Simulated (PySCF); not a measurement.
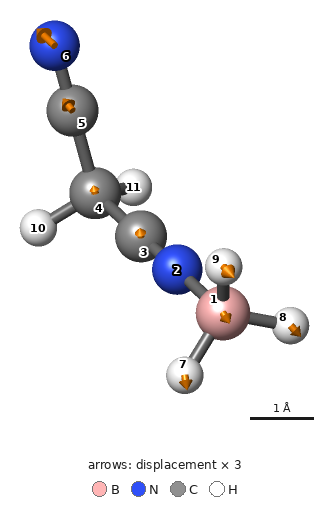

This is a relaxation of C3H5BN2. The starting structure is drawn; orange arrows show the displacements, magnified 3 times. The two geometries are superimposed by the best rigid fit.

The picture is a ball-and-stick view, seen from a free direction.

The start comes from GFN2-xTB.

Theory: PBE0-D3(BJ)/def2-SVP geometry optimisation, gas phase in PySCF 2.14.0, density-fitted response routines. 

Which element moves most?

Nitrogen: up to 0.19 Å, against 0.11 Å for hydrogen.

Describe the change and its energy.

The energy falls by 11.9 kJ/mol in 5 geometry steps. The largest force component goes from 1.7 to 0.01 eV/Å. N6 moves most after the best rigid fit: 0.19 Å. By element the largest moves are N 0.19 Å, H 0.11 Å, C 0.10 Å, B 0.07 Å. Near-neighbour distances that change, for instance: B1–N2 1.455 → 1.525 Å, B1–H7 1.191 → 1.223 Å, C5–N6 1.140 → 1.155 Å, C3–C4 1.443 → 1.457 Å. Bond angles that change, for instance: C3–C4–C5 110.0° → 113.1°, H10–C4–H11 109.0° → 107.0°.

The PBE0-D3(BJ)/def2-SVP geometry optimisation behind this (11 atoms in its input) took 55 s on one thread (processor not recorded).
